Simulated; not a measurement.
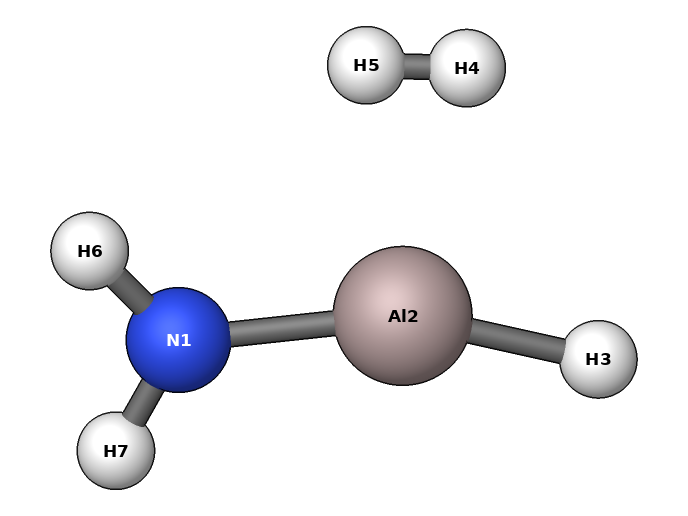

The questions are on Mulliken charges. The species has charge +1 and is a spin singlet. The geometry was computed by an optimisation with PBE0-D4/def2-TZVP. No frequency run is at hand to confirm it as a minimum. Method: RKS PBE0-D4/def2-TZVP.

### Which atom carries the highest charge (most positive or least negative)?

Al2 (0.59 e).

### And the lowest?

N1 (−0.53 e).

Give the Mulliken charges atom by atom.

| atom | value (e) |
| --- | --- |
| N1 | −0.53 |
| Al2 | 0.59 |
| H3 | 0.08 |
| H4 | 0.15 |
| H5 | 0.13 |
| H6 | 0.29 |
| H7 | 0.30 |

Mulliken values depend strongly on the basis set and can even reverse the polarity of a bond.

Run time: the PBE0-D4/def2-TZVP run behind this (7 atoms in its input) took 14 s of wall time on 2 threads of Arm Neoverse V2. The host was shared, and the program was a development build.
